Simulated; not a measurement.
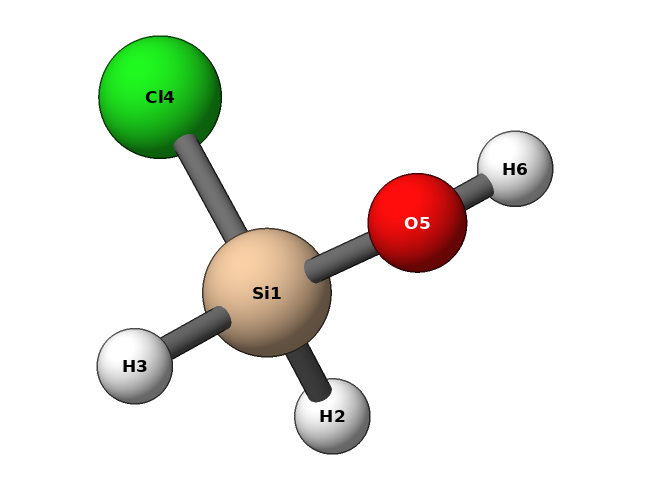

The questions are on Mulliken charges. Computed geometry: PBE0-D4/def2-TZVP optimisation. Level of theory: RKS PBE0-D4/def2-TZVP.

### Which atom carries the highest charge (most positive or least negative)?

Si1 (0.48 e).

### And the lowest?

O5 (−0.51 e).

Give the Mulliken charges atom by atom.

| atom | value (e) |
| --- | --- |
| Si1 | 0.48 |
| H2 | −0.03 |
| H3 | −0.02 |
| Cl4 | −0.25 |
| O5 | −0.51 |
| H6 | 0.33 |

Mulliken values depend strongly on the basis set and can even reverse the polarity of a bond.

Timing: the PBE0-D4/def2-TZVP vibrational analysis behind this (6 atoms in its input) took 21 s of wall time on 4 threads of Arm Neoverse V2. The host was shared, and the program was a development build.
